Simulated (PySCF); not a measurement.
**C₃H₇AlClN: NMR shifts at several levels of theory**

Aim: compute the NMR shifts of C₃H₇AlClN (`CCC#[N+][AlH2-][Cl]`) at several levels, and see how far they spread and what each costs.

Programs: PySCF 2.14.0, with density-fitted response routines of our own. Each step states its level of theory. These are calculated values for one molecule in the gas phase, unless marked as measured. Atoms count from 0, in the outputs and in this text.

## 1. Starting geometry

13 atoms, charge 0, multiplicity 1; geometry from: GFN2-xTB. The atoms were then displaced at random by about 0.01 Å, so the start is not that level's minimum.

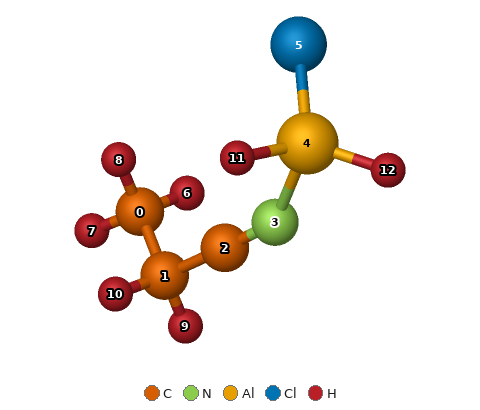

The starting geometry (carbon orange, nitrogen green, aluminium amber, chlorine blue, hydrogen red), atoms numbered.

## 2. Relaxing the molecule at PBE0-D3(BJ)/def2-SVP

What the job is given:

```
{"job": {"xc": "PBE0", "basis": "def2-SVP", "d3": "d3bj", "grid": 1, "shake": 0.01, "kind": "geom"}, "charge": 0, "multiplicity": 1}
C     -2.006510     0.487710    -0.375910
C     -1.370480    -0.783380     0.112950
C      0.005880    -0.768430    -0.211380
N      1.171580    -0.718290    -0.484020
Al     2.892350     0.228940    -0.311580
Cl     2.425070     1.991350    -1.255030
H     -1.946160     0.586420    -1.461570
H     -3.059910     0.520370    -0.100840
H     -1.543250     1.387150     0.076680
H     -1.831210    -1.657790    -0.336870
H     -1.469830    -0.870420     1.210240
H      2.869890     0.285570     1.263700
H      3.868390    -0.706070    -0.997930
```

Started as:

```sh
OMP_NUM_THREADS=1 python probes_run.py task.json out
```

This one command runs all jobs of the session in turn.

Output:

```text
step   0  E = -875.15041224  max force = 0.120186
step   1  E = -875.16351645  max force = 0.022684
step   2  E = -875.16453582  max force = 0.004022
step   3  E = -875.16515368  max force = 0.012478
step   4  E = -875.16538987  max force = 0.003259
step   5  E = -875.16557689  max force = 0.003333
step   6  E = -875.16567940  max force = 0.003443
step   7  E = -875.16576677  max force = 0.002051
step   8  E = -875.16580118  max force = 0.001589
step   9  E = -875.16581165  max force = 0.001474
step  10  E = -875.16581149  max force = 0.001480
step  11  E = -875.16580979  max force = 0.001596
step  12  E = -875.16580792  max force = 0.001647
step  13  E = -875.16580658  max force = 0.001691
step  14  E = -875.16580628  max force = 0.001695
step  15  E = -875.16580606  max force = 0.001702
step  16  E = -875.16580589  max force = 0.001706
step  17  E = -875.16580568  max force = 0.001713
step  18  E = -875.16580549  max force = 0.001719
step  19  E = -875.16580530  max force = 0.001724
step  20  E = -875.16580511  max force = 0.001731
step  21  E = -875.16580493  max force = 0.001737
step  22  E = -875.16580475  max force = 0.001743
step  23  E = -875.16580458  max force = 0.001748
step  24  E = -875.16580441  max force = 0.001754
step  25  E = -875.16580425  max force = 0.001758
step  26  E = -875.16580408  max force = 0.001764
step  27  E = -875.16580393  max force = 0.001768
step  28  E = -875.16580377  max force = 0.001774
step  29  E = -875.16580362  max force = 0.001777
step  30  E = -875.16580346  max force = 0.001783
step  31  E = -875.16580331  max force = 0.001786
step  32  E = -875.16580317  max force = 0.001791
step  33  E = -875.16580303  max force = 0.001794
step  34  E = -875.16580289  max force = 0.001799
step  35  E = -875.16580276  max force = 0.001803
step  36  E = -875.16580263  max force = 0.001805
step  37  E = -875.16580250  max force = 0.001810
step  38  E = -875.16580237  max force = 0.001813
step  39  E = -875.16580224  max force = 0.001817
step  40  E = -875.16580212  max force = 0.001822
step  41  E = -875.16580200  max force = 0.001824
step  42  E = -875.16580194  max force = 0.001828
step  43  E = -875.16580191  max force = 0.001829
step  44  E = -875.16580184  max force = 0.001832
step  45  E = -875.16580181  max force = 0.001833
optimisation not converged
```

It took 4.8 min on 1 thread of Arm Neoverse V1, shared host; peak memory 0.51 GiB.

The steps of the relaxation: (not every step is listed)

```csv
step,energy from step 0 (eV),largest force component (eV/Å)
0,0.0000,6.1802
1,-0.3566,1.1665
2,-0.3843,0.2068
3,-0.4011,0.6416
4,-0.4076,0.1676
5,-0.4127,0.1714
6,-0.4154,0.1770
7,-0.4178,0.1055
8,-0.4188,0.0817
11,-0.4190,0.0821
14,-0.4189,0.0872
17,-0.4189,0.0881
20,-0.4189,0.0890
23,-0.4188,0.0899
26,-0.4188,0.0907
29,-0.4188,0.0914
32,-0.4188,0.0921
35,-0.4188,0.0927
38,-0.4188,0.0932
40,-0.4188,0.0937
41,-0.4188,0.0938
42,-0.4188,0.0940
43,-0.4188,0.0941
44,-0.4188,0.0942
45,-0.4188,0.0943
```

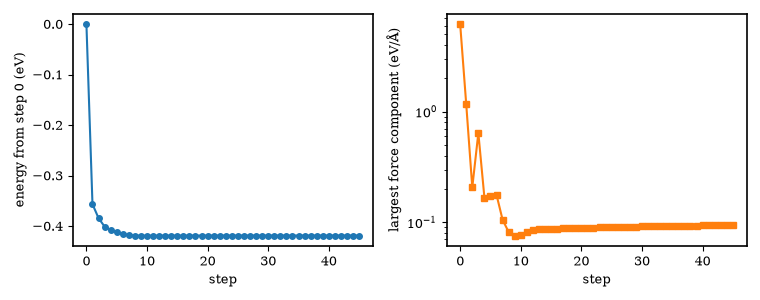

Energy and force, step by step.

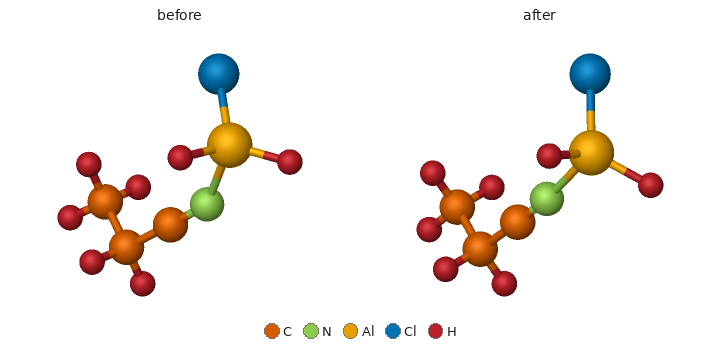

The geometry before (left) and after (right).

Close pairs (by a distance rule), those that changed most:

```csv
bond,before (Å),after (Å),change (Å)
Al4–Cl5,2.053,2.151,+0.098
Al4–H12,1.516,1.591,+0.075
N3–Al4,1.972,2.024,+0.052
C2–N3,1.198,1.151,-0.047
C1–C2,1.414,1.451,+0.037
C0–C1,1.503,1.529,+0.026
Al4–H11,1.576,1.593,+0.017
C1–H9,1.086,1.102,+0.016
```

The end geometry stands in the next job.

The optimisation stopped before it met its thresholds, so this geometry is not quite a stationary point, and what follows inherits that.

```csv
at the end point,value
point group (found at 0.08 Å tolerance),C1
"rotational constants (GHz, main isotopes)","4.149, 0.906, 0.760"
dipole moment (D),9.13
```

## 3. Shielding tensors: PBE0/pcSseg-1

What the job is given:

```
{"job": {"kind": "nmr", "xc": "PBE0", "basis": "pcSseg-1", "pop": false}, "charge": 0, "multiplicity": 1}
C     -2.198673     0.522678    -0.419082
C     -1.437641    -0.702148     0.089788
C     -0.001123    -0.548410    -0.043619
N      1.131549    -0.379321    -0.162045
Al     3.099636     0.084349    -0.255484
Cl     2.875412     1.919427    -1.355445
H     -1.992612     0.704057    -1.482881
H     -3.277449     0.356984    -0.297067
H     -1.919516     1.423974     0.143837
H     -1.723335    -1.613990    -0.459764
H     -1.646632    -0.894447     1.154932
H      3.414749     0.255176     1.296739
H      3.683390    -1.144171    -1.081636
```

Level: GIAO PBE0/pcSseg-1 NMR shielding, non-relativistic, gas phase.

Output:

```text
coarse grid: 11912 points
cycle   1  E = -875.3652991643  dE =  3.268e-01  |g| = 4.537e-01  |ddm| = 3.095e+00
cycle   2  E = -875.2697343577  dE =  9.556e-02  |g| = 8.453e-01  |ddm| = 9.528e-01
cycle   3  E = -875.4173758121  dE = -1.476e-01  |g| = 1.627e-01  |ddm| = 5.201e-01
cycle   4  E = -875.4230240033  dE = -5.648e-03  |g| = 4.373e-02  |ddm| = 1.510e-01
cycle   5  E = -875.4234447070  dE = -4.207e-04  |g| = 5.496e-03  |ddm| = 3.326e-02
cycle   6  E = -875.4234506706  dE = -5.964e-06  |g| = 2.161e-03  |ddm| = 5.618e-03
final grid: 105856 points
cycle   7  E = -875.4563888429  dE = -2.262e-05  |g| = 7.070e-03  |ddm| = 2.046e-02
cycle   8  E = -875.4563842797  dE =  4.563e-06  |g| = 8.190e-03  |ddm| = 1.007e-02
cycle   9  E = -875.4564002473  dE = -1.597e-05  |g| = 1.916e-03  |ddm| = 5.786e-03
cycle  10  E = -875.4564009846  dE = -7.373e-07  |g| = 4.128e-04  |ddm| = 1.182e-03
cycle  11  E = -875.4564010181  dE = -3.349e-08  |g| = 5.467e-05  |ddm| = 2.457e-04
cycle  12  E = -875.4564010188  dE = -7.262e-10  |g| = 1.407e-05  |ddm| = 5.489e-05
converged SCF energy = -875.4564010188

GIAO shielding tensors (ppm)
atom      isotropic    diamagn.    paramagn.     s11        s22        s33       span
  0 C      173.567     246.264     -72.697    165.462    169.774    185.465     20.003
  1 C      172.198     249.840     -77.642    158.176    172.599    185.818     27.642
  2 C       54.363     269.106    -214.743    -53.222    -51.016    267.328    320.550
  3 N       26.735     337.130    -310.394   -121.418   -115.879    317.503    438.920
  4 Al     438.596     793.971    -355.375    385.361    445.057    485.369    100.009
  5 Cl     998.862    1149.710    -150.848    909.253   1036.255   1051.079    141.826
  6 H       29.688      28.871       0.817     25.610     28.016     35.437      9.826
  7 H       29.953      26.662       3.291     25.323     26.952     37.585     12.262
  8 H       29.683      29.416       0.268     25.609     28.029     35.412      9.802
  9 H       28.842      28.112       0.731     23.839     27.387     35.300     11.461
 10 H       28.814      28.982      -0.168     23.826     27.403     35.214     11.388
 11 H       27.133      28.863      -1.730     24.161     25.230     32.009      7.848
 12 H       27.222      28.318      -1.096     24.203     25.183     32.280      8.077
```

Run time: 19 s. Hardware: 1 thread of Arm Neoverse V1, shared host; peak memory 0.82 GiB.

The references, computed at this level on geometries of the same kind, shield at (ppm): 1H TMS 31.27, 13C TMS 184.4, 15N NH3 265.7, 27Al AlH4- 489.3, 35Cl HCl 943. Their shielding less the atom's gives the shift. The references are single molecules in the gas phase, so shifts against H2O, NH3, PH3, H3PO4 or CFCl3 are not on the usual liquid scales and can be off by tens of ppm. Shifts against hydride references such as AlH4− lie on their own scale. Atoms listed in one row are averaged.

```csv
atoms,environment,σ (ppm),δ (ppm)
C2,nitrilium-type carbon,54.4,130.0
C1,sp3 CH2 α to a nitrile,172.2,12.2
C0,methyl carbon,173.6,10.8
"H11, H12","hydrogen on an aluminium bonded to Cl, N",27.18,4.09
"H9, H10",hydrogen on an sp3 CH2 α to a nitrile,28.83,2.44
"H6, H7, H8",hydrogen on a methyl carbon,29.77,1.49
N3,donor nitrogen of a Lewis adduct,26.7,238.9
Al4,"aluminium bonded to Cl, N, 2 H",438.6,50.7
Cl5,chlorine bonded to Al,999,-56
```

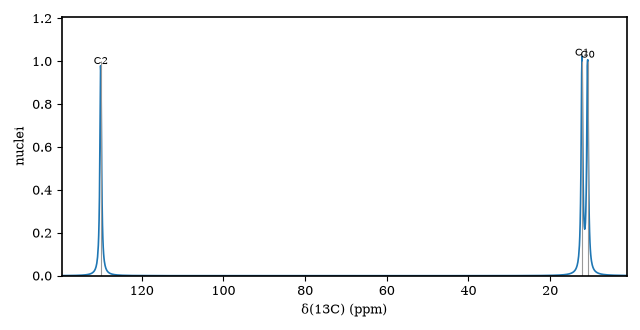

13C lines at the computed shifts, without couplings. Lines are broadened to a width of 0.48 ppm (Lorentzian).

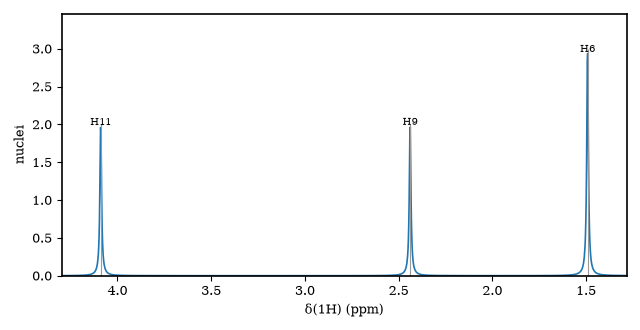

1H lines at the computed shifts, without couplings. Lines are broadened to a width of 0.01 ppm (Lorentzian).

## 4. NMR shieldings: mPW1PW91/pcSseg-1

The job, as its differences from that of step 3:

```diff
@@ -1,2 +1,2 @@
-{"job": {"kind": "nmr", "xc": "PBE0", "basis": "pcSseg-1", "pop": false}, "charge": 0, "multiplicity": 1}
+{"job": {"kind": "nmr", "xc": "mPW1PW91", "basis": "pcSseg-1", "pop": false}, "charge": 0, "multiplicity": 1}
 C     -2.198673     0.522678    -0.419082
```

Level: GIAO mPW1PW91/pcSseg-1 NMR shielding, non-relativistic, gas phase.

Output:

```text
coarse grid: 11912 points
cycle   1  E = -875.8253900403  dE =  3.266e-01  |g| = 4.627e-01  |ddm| = 3.097e+00
cycle   2  E = -875.7247034619  dE =  1.007e-01  |g| = 8.644e-01  |ddm| = 9.692e-01
cycle   3  E = -875.8793239811  dE = -1.546e-01  |g| = 1.649e-01  |ddm| = 5.310e-01
cycle   4  E = -875.8851432227  dE = -5.819e-03  |g| = 4.320e-02  |ddm| = 1.527e-01
cycle   5  E = -875.8855536653  dE = -4.104e-04  |g| = 5.407e-03  |ddm| = 3.314e-02
cycle   6  E = -875.8855595113  dE = -5.846e-06  |g| = 2.139e-03  |ddm| = 5.568e-03
final grid: 105856 points
cycle   7  E = -875.9174063505  dE = -2.134e-05  |g| = 5.610e-03  |ddm| = 1.909e-02
cycle   8  E = -875.9174025779  dE =  3.773e-06  |g| = 6.812e-03  |ddm| = 8.030e-03
cycle   9  E = -875.9174133792  dE = -1.080e-05  |g| = 1.764e-03  |ddm| = 4.772e-03
cycle  10  E = -875.9174140179  dE = -6.387e-07  |g| = 2.849e-04  |ddm| = 1.041e-03
cycle  11  E = -875.9174140336  dE = -1.564e-08  |g| = 3.905e-05  |ddm| = 1.726e-04
cycle  12  E = -875.9174140339  dE = -3.361e-10  |g| = 1.288e-05  |ddm| = 4.261e-05
converged SCF energy = -875.9174140339

GIAO shielding tensors (ppm)
atom      isotropic    diamagn.    paramagn.     s11        s22        s33       span
  0 C      172.412     246.198     -73.786    164.426    168.619    184.190     19.763
  1 C      171.127     249.754     -78.627    157.153    171.548    184.679     27.526
  2 C       53.687     269.286    -215.598    -54.278    -52.107    267.447    321.725
  3 N       25.956     337.264    -311.308   -122.551   -117.124    317.543    440.094
  4 Al     439.170     794.015    -354.845    385.628    445.658    486.224    100.596
  5 Cl     999.619    1149.927    -150.307    910.869   1037.548   1050.440    139.571
  6 H       29.731      28.922       0.809     25.685     28.080     35.430      9.745
  7 H       29.995      26.673       3.323     25.406     27.014     37.566     12.160
  8 H       29.727      29.480       0.248     25.684     28.093     35.405      9.721
  9 H       28.893      28.144       0.749     23.920     27.453     35.307     11.387
 10 H       28.866      29.024      -0.158     23.907     27.469     35.221     11.314
 11 H       27.234      28.953      -1.719     24.268     25.335     32.100      7.832
 12 H       27.322      28.402      -1.080     24.309     25.287     32.370      8.061
```

Wall time 18 s (1 thread of Arm Neoverse V1, shared host); peak memory 0.84 GiB.

In short: δ C2 129.9, C1 12.4, C0 11.1, N3 238.2, H11 4.04, H9 2.44 ppm (means over like atoms).

## 5. NMR shieldings: WP04/pcSseg-1

The job, as its differences from that of step 4:

```diff
@@ -1,2 +1,2 @@
-{"job": {"kind": "nmr", "xc": "mPW1PW91", "basis": "pcSseg-1", "pop": false}, "charge": 0, "multiplicity": 1}
+{"job": {"kind": "nmr", "xc": "WP04", "basis": "pcSseg-1", "pop": false}, "charge": 0, "multiplicity": 1}
 C     -2.198673     0.522678    -0.419082
```

With the program's defaults for keys left out, this is: GIAO WP04/pcSseg-1 NMR shielding, non-relativistic, gas phase.

Output:

```text
coarse grid: 11912 points
cycle   1  E = -887.1387550493  dE =  2.700e-01  |g| = 7.520e-01  |ddm| = 3.200e+00
cycle   2  E = -886.8373501210  dE =  3.014e-01  |g| = 1.392e+00  |ddm| = 1.482e+00
cycle   3  E = -887.2295934312  dE = -3.922e-01  |g| = 4.166e-01  |ddm| = 9.520e-01
cycle   4  E = -887.2676410085  dE = -3.805e-02  |g| = 5.828e-02  |ddm| = 2.890e-01
cycle   5  E = -887.2684120952  dE = -7.711e-04  |g| = 1.533e-02  |ddm| = 5.795e-02
cycle   6  E = -887.2684683984  dE = -5.630e-05  |g| = 3.723e-03  |ddm| = 1.421e-02
cycle   7  E = -887.2684721308  dE = -3.732e-06  |g| = 7.167e-04  |ddm| = 4.185e-03
final grid: 105856 points
cycle   8  E = -887.3120935436  dE = -3.596e-05  |g| = 6.054e-03  |ddm| = 2.317e-02
cycle   9  E = -887.3120837934  dE =  9.750e-06  |g| = 8.801e-03  |ddm| = 9.505e-03
cycle  10  E = -887.3121005100  dE = -1.672e-05  |g| = 3.383e-03  |ddm| = 6.291e-03
cycle  11  E = -887.3121028983  dE = -2.388e-06  |g| = 3.414e-04  |ddm| = 1.834e-03
cycle  12  E = -887.3121029208  dE = -2.249e-08  |g| = 9.938e-05  |ddm| = 2.749e-04
cycle  13  E = -887.3121029233  dE = -2.505e-09  |g| = 2.140e-05  |ddm| = 9.226e-05
cycle  14  E = -887.3121029234  dE = -1.014e-10  |g| = 4.196e-06  |ddm| = 1.964e-05
converged SCF energy = -887.3121029234

GIAO shielding tensors (ppm)
atom      isotropic    diamagn.    paramagn.     s11        s22        s33       span
  0 C      158.723     246.888     -88.166    150.684    154.085    171.399     20.715
  1 C      157.078     251.321     -94.242    141.995    157.535    171.705     29.710
  2 C       46.841     271.365    -224.524    -64.083    -61.625    266.231    330.314
  3 N       21.189     338.234    -317.045   -128.519   -124.737    316.823    445.342
  4 Al     450.621     795.662    -345.042    394.859    457.579    499.424    104.566
  5 Cl     998.831    1154.130    -155.299    916.030   1021.667   1058.795    142.765
  6 H       29.947      29.723       0.224     26.252     28.457     35.130      8.878
  7 H       30.220      26.260       3.961     26.070     27.437     37.154     11.084
  8 H       29.944      30.553      -0.610     26.255     28.470     35.107      8.852
  9 H       29.135      28.297       0.839     24.534     27.842     35.029     10.495
 10 H       29.109      29.535      -0.426     24.517     27.860     34.949     10.433
 11 H       28.382      30.075      -1.692     25.472     26.474     33.202      7.730
 12 H       28.463      29.420      -0.957     25.503     26.429     33.458      7.955
```

It took 15 s on 1 thread of Arm Neoverse V1, shared host; peak memory 0.82 GiB.

In short: δ C2 125.6, C1 15.4, C0 13.7, N3 225.7, H11 3.14, H9 2.44 ppm (means over like atoms).

## 6. Nuclear shieldings: B97-2/pcSseg-1

The job, as its differences from that of step 5:

```diff
@@ -1,2 +1,2 @@
-{"job": {"kind": "nmr", "xc": "WP04", "basis": "pcSseg-1", "pop": false}, "charge": 0, "multiplicity": 1}
+{"job": {"kind": "nmr", "xc": "B97-2", "basis": "pcSseg-1", "pop": false}, "charge": 0, "multiplicity": 1}
 C     -2.198673     0.522678    -0.419082
```

Level: GIAO B97-2/pcSseg-1 NMR shielding, non-relativistic, gas phase.

Output:

```text
coarse grid: 11912 points
cycle   1  E = -875.8339684416  dE =  3.100e-01  |g| = 4.742e-01  |ddm| = 3.110e+00
cycle   2  E = -875.7206692128  dE =  1.133e-01  |g| = 8.980e-01  |ddm| = 1.023e+00
cycle   3  E = -875.8890176142  dE = -1.683e-01  |g| = 1.843e-01  |ddm| = 5.707e-01
cycle   4  E = -875.8964310678  dE = -7.413e-03  |g| = 4.204e-02  |ddm| = 1.647e-01
cycle   5  E = -875.8968301497  dE = -3.991e-04  |g| = 5.952e-03  |ddm| = 3.392e-02
cycle   6  E = -875.8968378745  dE = -7.725e-06  |g| = 2.039e-03  |ddm| = 5.936e-03
final grid: 105856 points
cycle   7  E = -875.9144658819  dE = -3.991e-05  |g| = 7.038e-03  |ddm| = 2.297e-02
cycle   8  E = -875.9144599038  dE =  5.978e-06  |g| = 7.737e-03  |ddm| = 8.352e-03
cycle   9  E = -875.9144692598  dE = -9.356e-06  |g| = 3.855e-03  |ddm| = 6.172e-03
cycle  10  E = -875.9144723494  dE = -3.090e-06  |g| = 5.749e-04  |ddm| = 2.245e-03
cycle  11  E = -875.9144724280  dE = -7.862e-08  |g| = 5.944e-05  |ddm| = 4.280e-04
cycle  12  E = -875.9144724287  dE = -6.614e-10  |g| = 1.976e-05  |ddm| = 6.380e-05
converged SCF energy = -875.9144724287

GIAO shielding tensors (ppm)
atom      isotropic    diamagn.    paramagn.     s11        s22        s33       span
  0 C      172.082     246.140     -74.058    164.150    168.079    184.017     19.867
  1 C      170.945     249.863     -78.918    157.051    171.480    184.305     27.254
  2 C       56.505     269.527    -213.022    -49.949    -47.718    267.182    317.131
  3 N       31.558     337.049    -305.491   -113.857   -108.719    317.249    431.106
  4 Al     449.205     794.023    -344.818    396.403    455.951    495.262     98.859
  5 Cl    1002.679    1150.377    -147.697    916.711   1040.625   1050.701    133.990
  6 H       29.784      29.062       0.722     25.793     28.155     35.404      9.612
  7 H       30.043      26.668       3.376     25.516     27.098     37.516     12.000
  8 H       29.780      29.650       0.130     25.792     28.168     35.380      9.588
  9 H       28.945      28.192       0.753     24.014     27.533     35.287     11.272
 10 H       28.917      29.118      -0.201     24.000     27.549     35.201     11.201
 11 H       27.406      29.130      -1.724     24.445     25.504     32.268      7.822
 12 H       27.493      28.565      -1.072     24.487     25.458     32.536      8.049
```

Run time: 16 s. Hardware: 1 thread of Arm Neoverse V1, shared host; peak memory 0.86 GiB.

In short: δ C2 127.2, C1 12.7, C0 11.6, N3 231.4, H11 3.93, H9 2.44 ppm (means over like atoms).

## 7. Nuclear shieldings: BHandHLYP/pcSseg-1

The job, as its differences from that of step 6:

```diff
@@ -1,2 +1,2 @@
-{"job": {"kind": "nmr", "xc": "B97-2", "basis": "pcSseg-1", "pop": false}, "charge": 0, "multiplicity": 1}
+{"job": {"kind": "nmr", "xc": "BHandHLYP", "basis": "pcSseg-1", "pop": false}, "charge": 0, "multiplicity": 1}
 C     -2.198673     0.522678    -0.419082
```

With the program's defaults for keys left out, this is: GIAO BHandHLYP/pcSseg-1 NMR shielding, non-relativistic, gas phase.

Output:

```text
coarse grid: 11912 points
cycle   1  E = -875.7360528010  dE =  4.113e-01  |g| = 4.712e-01  |ddm| = 3.042e+00
cycle   2  E = -875.7090075115  dE =  2.705e-02  |g| = 6.700e-01  |ddm| = 8.318e-01
cycle   3  E = -875.8004258575  dE = -9.142e-02  |g| = 1.034e-01  |ddm| = 3.985e-01
cycle   4  E = -875.8026090112  dE = -2.183e-03  |g| = 4.063e-02  |ddm| = 1.126e-01
cycle   5  E = -875.8029646489  dE = -3.556e-04  |g| = 3.087e-03  |ddm| = 3.489e-02
cycle   6  E = -875.8029671344  dE = -2.485e-06  |g| = 1.421e-03  |ddm| = 4.225e-03
final grid: 105856 points
cycle   7  E = -875.8277262586  dE = -1.121e-05  |g| = 3.310e-03  |ddm| = 1.029e-02
cycle   8  E = -875.8277265569  dE = -2.983e-07  |g| = 3.215e-03  |ddm| = 4.325e-03
cycle   9  E = -875.8277288843  dE = -2.327e-06  |g| = 7.902e-04  |ddm| = 2.233e-03
cycle  10  E = -875.8277290112  dE = -1.269e-07  |g| = 1.807e-04  |ddm| = 4.894e-04
cycle  11  E = -875.8277290175  dE = -6.301e-09  |g| = 3.069e-05  |ddm| = 1.260e-04
cycle  12  E = -875.8277290177  dE = -2.196e-10  |g| = 8.123e-06  |ddm| = 2.931e-05
converged SCF energy = -875.8277290177

GIAO shielding tensors (ppm)
atom      isotropic    diamagn.    paramagn.     s11        s22        s33       span
  0 C      172.833     245.053     -72.220    164.687    169.592    184.220     19.533
  1 C      172.741     248.765     -76.024    159.426    173.915    184.882     25.456
  2 C       52.114     269.567    -217.454    -59.724    -57.255    273.320    333.045
  3 N       23.010     337.591    -314.581   -128.235   -121.681    318.946    447.181
  4 Al     449.517     792.753    -343.237    394.829    454.918    498.803    103.974
  5 Cl    1009.522    1149.996    -140.474    925.633   1044.923   1058.011    132.378
  6 H       29.808      28.926       0.881     25.706     28.127     35.591      9.885
  7 H       30.064      26.693       3.370     25.407     27.035     37.749     12.342
  8 H       29.803      29.486       0.317     25.708     28.141     35.561      9.853
  9 H       29.059      28.186       0.874     24.031     27.542     35.605     11.574
 10 H       29.029      29.069      -0.040     24.015     27.558     35.515     11.500
 11 H       27.580      29.117      -1.537     24.589     25.674     32.477      7.887
 12 H       27.656      28.575      -0.919     24.618     25.610     32.740      8.123
```

It took 15 s on 1 thread of Arm Neoverse V1, shared host; peak memory 0.82 GiB.

This run: δ C2 131.9, C1 11.2, C0 11.1, N3 242.0, H11 3.83, H9 2.40 ppm (means over like atoms).

(Part 1 of 2 ends here.)
